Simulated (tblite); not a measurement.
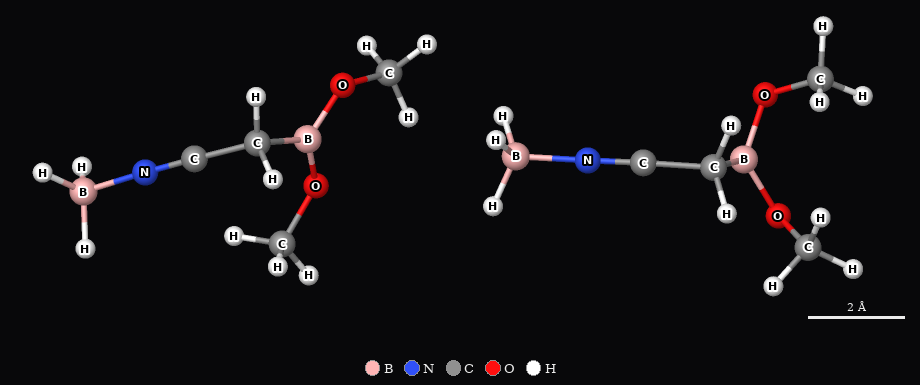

Two geometries of C4H11B2NO2, drawn at one scale. One is the start of a relaxation, the other its converged end. Style: ball-and-stick. Shown face on.

Computed with tblite 0.8.0, GFN2-xTB geometry optimisation, gas phase. 

Which one is relaxed?

Answer. The left one is the relaxed one. The atom that moves furthest after the best rigid fit is an H atom (2.26 Å). Largest moves by element: H 2.26 Å, O 1.62 Å, C 1.44 Å, B 1.27 Å, N 0.48 Å. Near-neighbour distances that change, for instance: B–O 1.482 → 1.347 Å, B–O 1.465 → 1.343 Å, B–C 1.576 → 1.632 Å, C–C 1.472 → 1.427 Å. Among the angles between lasting bonds that change: B–O–C 108.6° → 126.2°, B–O–C 110.7° → 123.5°, C–B–O 116.1° → 124.7°. Among other motions, groups turn about C–O by about 115°. After 246 geometry steps the energy has fallen by 54.4 kcal/mol. Cost: 2.8 s on 1 thread of Intel(R) Xeon(R) Processor @ 2.70GHz, with other jobs on the host.
